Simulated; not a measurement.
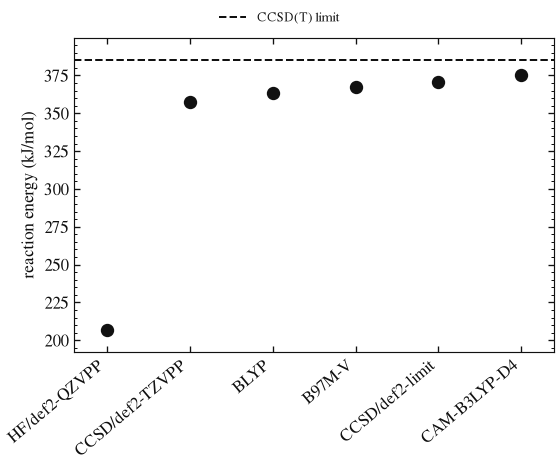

Electronic reaction energy of CH₅FO₂Si (OC[SiH](O)F) → CH₄FOSi ([CH2][SiH](O)F) [doublet] + HO ([OH]) [doublet] (SMILES in brackets) at several levels (functionals in def2-TZVPP unless a basis is named), isolated molecules at PBE0-D4 triple-zeta geometries, minima by their frequencies, no zero-point or thermal terms. The line is frozen-core CCSD(T) at the basis limit (MP2 extrapolated from triple and quadruple zeta, plus CCSD(T) less MP2 in a smaller set). No dispersion term is added to BLYP. The distance of CCSD/def2-TZVPP to the limit includes basis error. The limit lies 12.8 kJ/mol from CCSD(T)/def2-TZVPP, so the line itself is uncertain by a part of that.

> What range do the values span, the line included?

From 206.8 kJ/mol (HF/def2-QZVPP) to 385.2 kJ/mol (CCSD(T) limit).

> Give the values.

| level | kJ/mol | less CCSD(T) limit |
| --- | --- | --- |
| HF/def2-QZVPP | 206.8 | −178.5 |
| CCSD/def2-TZVPP | 357.6 | −27.6 |
| BLYP | 363.4 | −21.9 |
| B97M-V | 367.6 | −17.7 |
| CCSD/def2-limit | 370.4 | −14.9 |
| CAM-B3LYP-D4 | 375.0 | −10.2 |
| CCSD(T) limit | 385.2 | 0.0 |

Note: one conformer of each flexible molecule.
